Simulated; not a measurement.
# SnO: band-structure calculation

System: SnO (slab, 4 atoms in the cell).
Method: DFT PBE+D3(BJ), scalar-relativistic, plane waves, PAW, no spin polarisation.

It belongs to a series of runs on one base structure; here: field of -0.20 V/A along the normal, atoms held.

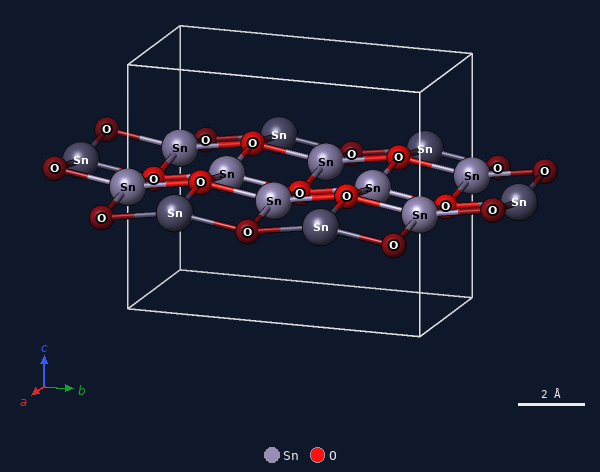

The structure as given in the input (ball-and-stick view of the 1 × 2 repeat of the cell, with the vacuum cut short, seen slightly off an axis; neighbours outside the cell are drawn fainter).

### The input
```yaml
crystal:
  lattice:
    - [4.7251210057, 0.0, 0.0]
    - [0.0, 4.7251210057, 0.0]
    - [0.0, 0.0, 30.0]
  atoms:
    - { symbol: Sn, position: [0.0, 0.0, 0.5] }
    - { symbol: Sn, position: [0.5, 0.5, 0.5] }
    - { symbol: O, position: [0.0, 0.5, 0.5119714391] }
    - { symbol: O, position: [0.5, 0.0, 0.4880285609] }
  periodic: [true, true, false]
basis:
  ecutwfc: 420
kpoints:
  mp_grid: { grid: [8, 8, 1] }
  band_path:
    path:
      - [0, 0, 0]
      - [0.5, 0, 0]
      - [0.5, 0.5, 0]
      - [0, 0.5, 0]
      - [0, 0, 0]
      - [0.5, 0.5, 0]
    npoints: 8
hamiltonian:
  xc: pbe
  dispersion: d3bj
scf:
  occupations: { method: gaussian, width: 0.01 }
output:
  forces: true
  stress: true
  eigenvalues: true
  write_density: true
  write_potential: true
  elf: true
  volumetric_format: npy
efield:
  axis: 3
  amplitude: -0.2
```

Hardware: 1 thread of Intel Xeon @ 2.50GHz (Skylake/Cascade Lake), 189 GiB of memory available, shared host.

Command:
```bash
dft run input.yaml --threads 1 --pin off --max-ram 2560MiB --backend cpu --events-out ev --progress --plain --runs-dir out
```

### The program's output
```
Engine: dft, x86_64-unknown-linux-gnu
Pseudopotentials: kind: paw
Pseudopotential: Sn, paw, valence charge 14, recommended cutoff 420 eV (normal), Sn.paw
Pseudopotential: O, paw, valence charge 6, recommended cutoff 420 eV (normal), O.paw
Functional definition: PBE
  parameter kappa = 0.804
  parameter beta = 0.06672455060314922
  exchange = pbe_x(kappa = kappa, mu = beta*pi^2/3)
  correlation = pbe_c(beta = beta)
Crystal: 4 atoms, lattice volume = 669.803 Å³
Basis set: ecut = 420 eV, 13061 PW (Γ), exchange–correlation on 64×64×432 points (8 copies of the dense FFT grid, shifted against one another)
Bands: 24, of which v1, the nominal top of the filled ones, is band 20 counted from 1 (19 counted from 0)
Symmetry: 8 space group operations
k-points: 15 of 64
Non-local potential: Sn, projectors of the file, l = 0: 2, l = 1: 2, l = 2: 2, l = 3: 2
Non-local potential: O, projectors of the file, l = 0: 2, l = 1: 2, l = 2: 1
PAW form: soft (Blöchl's): semilocal exchange-correlation on the pseudo side does not see the compensation charge
PAW one-centre angular grid: Sn, 590 points (default); XC on 64 Gauss nodes
PAW one-centre angular grid: O, 110 points (default); XC on 64 Gauss nodes
Initial density: superposition of atomic densities (neutral atoms: chi_scale 0, normalization atom, screened)
Initial wavefunctions: pseudopotential atomic-orbital guess
Functional: x = pbe(κ = 0.804, μ = 0.2195149727645171), c = pbe(β = 0.06672455060314922)
SCF iter   1: F=—  HF=-13186.231244 eV  |F-HF|=—  |Δ(HF+E_count)|=         —  Δρ=4.81e-2  dr2=2.06e1  ethr=3.10e-3  p=-0.077 e·Å  V_vac-E_F(+/−)=4.21/6.86 eV  ⟨swp⟩=11.0  Hψ=2320  notcnv=0
efield: sawtooth ramp at fractional position 0.7833 (placed from the atoms, in the widest stretch of the axis that holds none; the zero of the levels goes with the place), width 0.4333; the density the first Hamiltonian is built on has a dipole p = -0.077 e·Å; `efield.dipole_correction` is off, so that where the cell repeats along the axis the dipole's images put a field D = -2.07e-2 V/Å through it; the planar-averaged density in the ramp window peaks in size at 6.5e-7 e/Å³
preconditioner: auto → Resta (q_TF=auto, 1.706 Å⁻¹)  ε∞=1.3  [insulator: Δε(μ)=1.894 eV  Ē_g=17.052 eV  σ=0.010 eV  W_gap=1.00  n_scr=60 (ndim 8)  ℏωp=9.1 eV  f_vac=0.821  D(μ)=0.00/eV (n_scr^D=0)  ε∞_Penn≈1.3  vacuum switching on, ρ_ref=2.1e-2 e/Å³]
SCF iter   2: F=—  HF=-13185.629757 eV  |F-HF|=—  |Δ(HF+E_count)|=   6.01e-1  Δρ=6.66e-2  dr2=2.81e1  ethr=3.10e-3  p=-0.069 e·Å  V_vac-E_F(+/−)=1.17/3.89 eV  ⟨swp⟩=6.7  Hψ=1291  notcnv=0  defer=1
preconditioner: auto → LDOS  [insulator: Δε(μ)=0.381 eV  Ē_g=5.316 eV  σ=0.010 eV  W_gap=0.50  n_scr=60 (ndim 8)  ℏωp=5.7 eV  f_vac=0.834  D(μ)=7.05/eV (n_scr^D=24)  ε∞_Penn≈2.2  β→1.0]
SCF iter   3: F=—  HF=-13181.101311 eV  |F-HF|=—  |Δ(HF+E_count)|=    4.53e0  Δρ=7.27e-3  dr2=3.15e-1  ethr=3.10e-3  p=-0.074 e·Å  V_vac-E_F(+/−)=2.20/4.87 eV  ⟨swp⟩=4.3  Hψ=894  notcnv=0
SCF iter   4: F=—  HF=-13181.036503 eV  |F-HF|=—  |Δ(HF+E_count)|=   6.48e-2  Δρ=4.61e-3  dr2=2.23e-1  ethr=7.86e-4  p=-0.081 e·Å  V_vac-E_F(+/−)=1.92/4.53 eV  ⟨swp⟩=3.1  Hψ=821  notcnv=0
SCF iter   5: F=—  HF=-13181.000094 eV  |F-HF|=—  |Δ(HF+E_count)|=   3.64e-2  Δρ=1.62e-3  dr2=3.60e-2  ethr=5.58e-4  p=-0.065 e·Å  V_vac-E_F(+/−)=1.55/4.30 eV  ⟨swp⟩=3.6  Hψ=640  notcnv=0
SCF iter   6: F=—  HF=-13180.996272 eV  |F-HF|=—  |Δ(HF+E_count)|=   3.82e-3  Δρ=6.84e-4  dr2=4.36e-3  ethr=9.00e-5  p=-0.075 e·Å  V_vac-E_F(+/−)=1.61/4.28 eV  ⟨swp⟩=3.1  Hψ=627  notcnv=0
SCF iter   7: F=—  HF=-13180.995918 eV  |F-HF|=—  |Δ(HF+E_count)|=   3.54e-4  Δρ=3.80e-4  dr2=1.61e-3  ethr=1.09e-5  p=-0.076 e·Å  V_vac-E_F(+/−)=1.66/4.32 eV  ⟨swp⟩=4.4  Hψ=761  notcnv=0
SCF iter   8: F=—  HF=-13180.995655 eV  |F-HF|=—  |Δ(HF+E_count)|=   2.63e-4  Δρ=1.47e-4  dr2=2.41e-4  ethr=4.01e-6  p=-0.076 e·Å  V_vac-E_F(+/−)=1.65/4.31 eV  ⟨swp⟩=2.5  Hψ=509  notcnv=0
SCF iter   9: F=—  HF=-13180.995624 eV  |F-HF|=—  |Δ(HF+E_count)|=   3.10e-5  Δρ=1.98e-5  dr2=5.53e-6  ethr=6.02e-7  p=-0.076 e·Å  V_vac-E_F(+/−)=1.64/4.30 eV  ⟨swp⟩=2.8  Hψ=570  notcnv=0
SCF iter  10: F=—  HF=-13180.995703 eV  |F-HF|=—  |Δ(HF+E_count)|=   7.89e-5  Δρ=7.00e-6  dr2=3.38e-7  ethr=1.38e-8  p=-0.076 e·Å  V_vac-E_F(+/−)=1.64/4.30 eV  ⟨swp⟩=3.2  Hψ=738  notcnv=0
SCF iter  11: F=-13180.995703 eV  HF=-13180.995703 eV  |F-HF|=1.73e-8  |Δ(HF+E_count)|=   4.29e-8  Δρ=9.50e-7  dr2=6.89e-9  ethr=2.50e-10  p=-0.076 e·Å  V_vac-E_F(+/−)=1.64/4.30 eV  ⟨swp⟩=18.9  Hψ=3960  notcnv=0
SCF 1 converged in 11 iterations: F = -13180.995703 eV  dr2 = 6.89e-9
  greatest PAW one-centre occupation: 0.993 electrons in one spin orbital (limit 2), on the Sn atom at site 0 (counted from 0), in its partial waves of l = 2
```

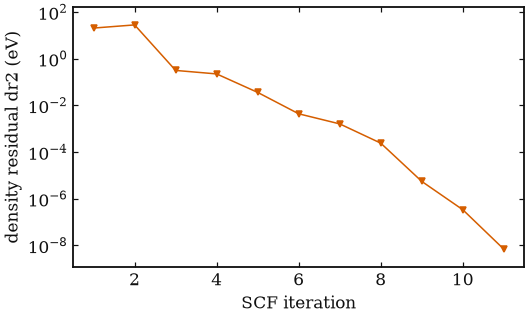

Convergence of the self-consistent field: density residual dr2 against the SCF iteration. The residual falls almost steadily, with no more than small rises.

```
NSCF: frozen V_eff on 41 k-points
efield: sawtooth ramp at fractional position 0.7833 (kept from the solve that this one continues, or follows in the run), width 0.4333; the density the first Hamiltonian is built on has a dipole p = -0.076 e·Å; `efield.dipole_correction` is off, so that where the cell repeats along the axis the dipole's images put a field D = -2.05e-2 V/Å through it; the planar-averaged density in the ramp window peaks in size at 3.7e-7 e/Å³
WARN: The output density's exchange-correlation potential varies sharply where the density is thin. Do not read a vacuum level from v_tot or v_xc, or from such a field of the output density. On a cell that repeats whose density bears no net charge and no dipole along the vacuum's axis use v_es (v_loc + v_h of the components); under efield.dipole_correction with no amplitude use v_es + v_field, which holds any external_charges[].barrier, or the levels of the report's work_function block, which leave it out; under a non-zero efield.amplitude the vacuum is tilted and has no level; on a cell that repeats and bears such a dipole with no correction it is tilted too, and efield.dipole_correction with no amplitude gives each side of its ramp a level where efield: is served; in a cell that repeats whose density bears a net charge (total_charge, or a fill off its count) it is curved and has none; of a slab under crystal.periodic whose density bears no net charge use v_es, which has a level on each side, short of where the two are joined; of another it falls or rises all the way out and has none; of a slab beside external_charges read slab_vacuum_level instead, which it has where they leave it neutral. The grid or the basis barely resolves most such structure, and the values can differ between equally converged runs; as a rule a tighter scf.convergence.dr2_threshold does not remove it. Where the density itself ripples (under the LDA too) a higher basis.ecutwfc lessens it. The files hold the spikes' plane waves up to the density's cutoff. Files: v_tot_of_output_density and the like, and their columns of v_z.tsv (output.write_potential); v_xc_of_output_density and the like, and their columns of v_comp_z.tsv (output.write_potential_components). Measured: with its Gaussian average of σ = 0.25 Å subtracted twice, the exchange-correlation potential is over 0.1 eV at 7 of the grid points where the equally averaged density (valence and model cores) is under 1e-3 e/Å³, and 0.228 eV at the most among them, at an averaged density of 2.1e-7 e/Å³. The input density's (outcome.potential() and, of a run that writes arrays, v_tot and v_xc) is over 0.1 eV, so measured, at 28 points of its own thin density, 0.219 eV at the most. See output.write_potential in the manual, Limitations
SCF converged after 11 iterations
Free energy (F): -13180.995703 eV
Harris-Foulkes:  -13180.995703 eV  (|F-HF|=1.73e-8)
Internal energy: -13180.995703 eV  (E = F + TS)
E sigma→0 (E₀):  -13180.995703 eV
Entropy (-TS):   -0.000000 eV (-0.000 meV/atom)
Fermi energy:    -3.008052 eV
Dipole field:    D = -0.020557 V/Å  (p = -0.076091 e·Å, saw-weighted)
Work function:   not extracted (applied field tilts the vacuum); planar V_es + V_field profile in the machine report
Levels:          The Fermi level and band energies are counted from a zero that moves with the ramp; work functions are not
--- Per-component energies (eV) ---
  E_band       = -711.609996
  E_kinetic    = 715.302017
  E_local      = -46868.669299  (includes V_loc(G=0)·N_el)
  E_nonlocal   = 30.074329
  E_hartree    = 23279.160258
  E_xc         = -913.073612
  E_vxc        = -379.586256  (∫ρ·V_xc dr)
  E_paw        = -8579.290491  (= ΣΔE_a)
  E_vpaw       = -767.035216  (= ΣTr[D̂ρ^β])
  E_aug_tail   = 0.004655  (compensation charges beyond the density's cutoff)
  E_efield     = -0.015218  (sawtooth field / dipole correction)
  E_vefield    = -0.015218  (∫n·V_field dr)
  E_ewald      = 19155.892915
  E_disp       = -0.381257  (pairwise vdW)
  E_smearing   = -0.000000  (= −TS)
  E_closure    = 0.000000  (closes the sum)
  Σ components = -13180.995703   (vs F -13180.995703, Δ=0.00e0)
--- Forces (eV/Å), atoms counted from 1 ---
  atom   1  Sn    -0.00000000    -0.00000000    -0.00868153
  atom   2  Sn     0.00000000    -0.00000000    -0.00868153
  atom   3  O      0.00000000     0.00000000     0.00835051
  atom   4  O      0.00000000     0.00000000     0.00905256
  max |Σ_I F_I| component: 4.00e-5 eV/Å
--- 2D stress c σ (N/m, compression-positive) ---
        0.005825       0.000000       0.000000
        0.000000       0.005825       0.000000
        0.000000       0.000000       0.000000
  P = ½ c Tr σ = 0.0058 N/m
--- Band table (eV; the first three rows and the last of 15) ---
  k-point 0: bands = ["-25.4535", "-25.4369", "-25.2822", "-25.2781", "-25.2781", "-25.2570", "-25.2332", "-25.2332", "-25.0829", "-25.0478", "-21.6564", "-20.6858", "-9.5892", "-9.2717", "-9.2717", "-7.9424", "-7.5197", "-7.2764", "-7.2764", "-6.0491", "-2.6131", "-1.2376", "-1.0210", "-0.4874"]
  k-point 1: bands = ["-25.4346", "-25.4273", "-25.2770", "-25.2767", "-25.2737", "-25.2606", "-25.2349", "-25.2349", "-25.0890", "-25.0574", "-21.6364", "-20.7379", "-9.8476", "-9.7557", "-9.1979", "-7.4808", "-7.3517", "-7.1952", "-6.9214", "-6.0215", "-2.6305", "-1.4458", "-0.9194", "-0.3856"]
  k-point 2: bands = ["-25.4022", "-25.3846", "-25.2738", "-25.2716", "-25.2703", "-25.2500", "-25.2397", "-25.2395", "-25.1097", "-25.0845", "-21.5717", "-20.8807", "-10.3531", "-10.3056", "-8.9864", "-7.5683", "-7.2724", "-6.4252", "-5.9792", "-5.7430", "-2.6620", "-1.8711", "-0.6111", "-0.0749"]
  k-point 14: bands = ["-25.3357", "-25.3357", "-25.2963", "-25.2960", "-25.2277", "-25.2275", "-25.1592", "-25.1592", "-25.1429", "-25.1429", "-21.3732", "-21.3729", "-11.8188", "-11.8188", "-6.6169", "-6.6169", "-6.5982", "-6.5893", "-3.0400", "-3.0400", "-2.7191", "-2.7191", "-2.6090", "-2.6047"]
```

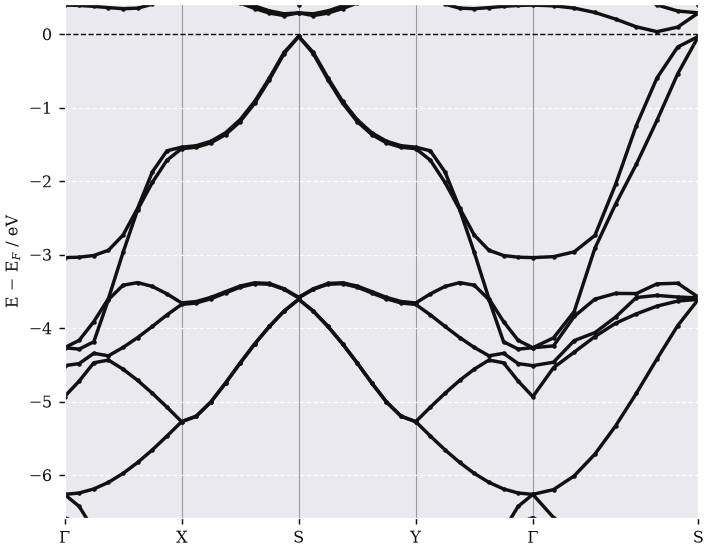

Band structure along Γ–X–S–Y–Γ–S, with energies from the Fermi level.

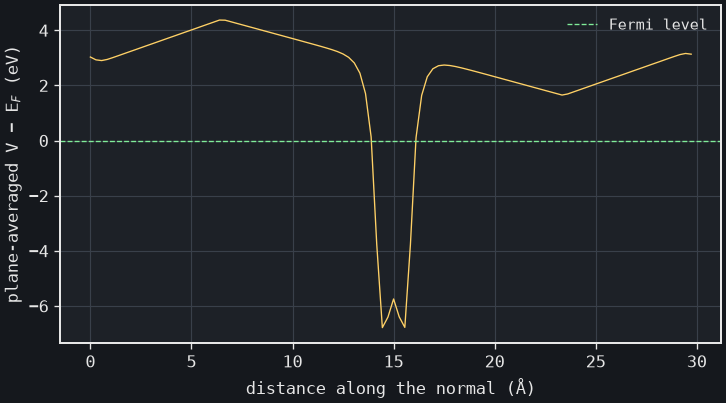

Plane average of the electrostatic potential energy of an electron across the cell, from the Fermi level.

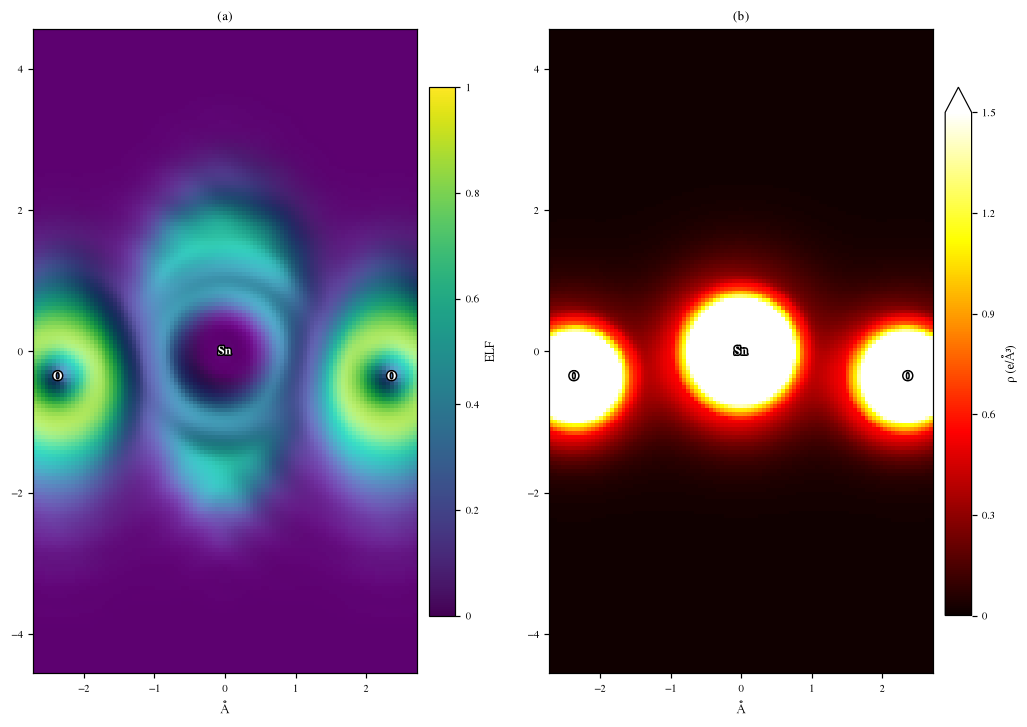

(a) electron localisation function; (b) valence charge density (pseudo) on the (010) plane of the calculation cell, a cut from vacuum to vacuum. Atoms in the plane: Sn and O. Sn–O (2.39 Å): the density is about 0.36 e/Å³ at the midpoint; the ELF is about 0.20 at the midpoint. The density dies away to nearly zero in the vacuum. Core electrons are frozen (PAW), so the fields are smoothed inside the atomic spheres.

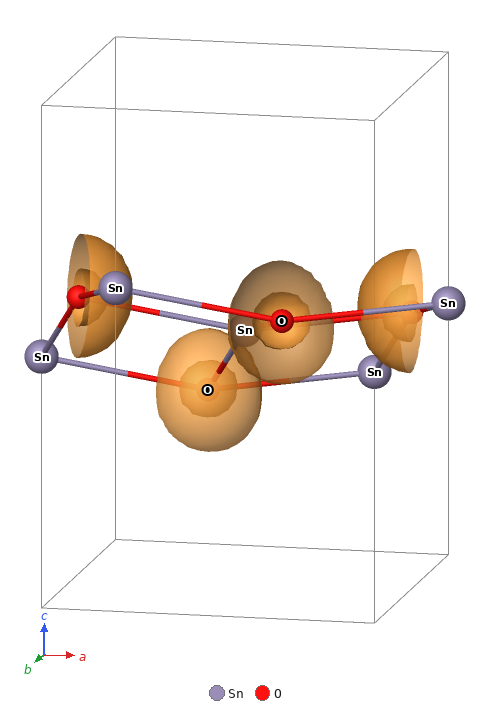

Isosurface of the electron localisation function at 0.75 (orange), seen at an oblique angle. Only the valence region is drawn (cores and ρ < 0.01 e/Å³ removed). Sticks mark near contacts. Counts are for one cell; the picture repeats the cell along the surface. Along the contacts the grid gives the following. Sn–O (2.39 Å): the ELF is about 0.20 at the midpoint.

### Results in brief

- outcome: converged
- electrons treated: 40
- free energy: −13180.9957 eV
- Fermi energy: −3.008 eV
- gap on the k-point mesh: 0.06 eV
- gap on the band path: 0.06 eV
- largest force (length of the vector): 0.009 eV/Å
- wall time: 2.2 min
- peak memory: 0.82 GiB

### Remarks

Warnings of the run: the exchange-correlation potential is rough where the density is thin.
